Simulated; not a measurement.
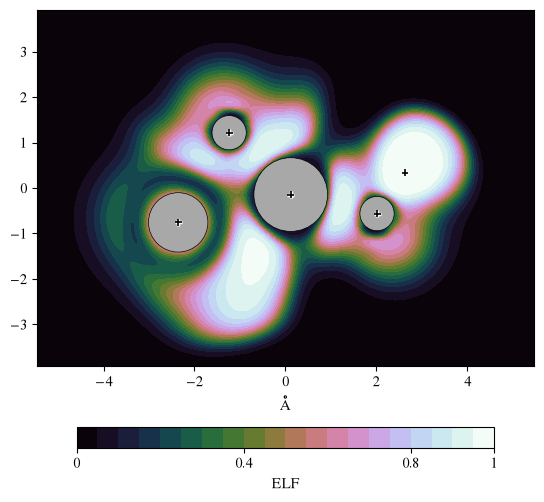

The ELF on a plane through atoms (crosses mark nuclei in the plane; grey discs cover the cores).

Method: RKS PBE0-D4/def2-TZVPP.

Candidates:
A. FH$_{4}$NOSn (SMILES [NH2][SnH]([OH])[F])
B. C$_{2}$H$_{7}$AlSn (SMILES [CH3][Al]1[CH2][SnH2]1)
C. C$_{2}$H$_{3}$BrO (SMILES C=C(O)Br)

**Which system is this?**

Candidate B: C$_{2}$H$_{7}$AlSn on the plane of atoms C1, Al2 and C3, which holds C, Al, Sn and H. C–Al (1.92 Å): the ELF peaks at about 0.90 between the atoms (a shared but strongly polarised pair). C–Sn (2.27 Å): the ELF peaks at about 0.85 in the valence shell of C, 0.7 Å from its nucleus, and drops to about 0.20 between the two atoms.

Time and hardware: 3 timed runs behind this (PBE0-D4/def2-TZVPP single point) needed 1.7 to 2.9 s of wall time each, on 2 to 4 threads of Arm Neoverse V2 or Intel Xeon 6975P-C. Shared hosts; development build.
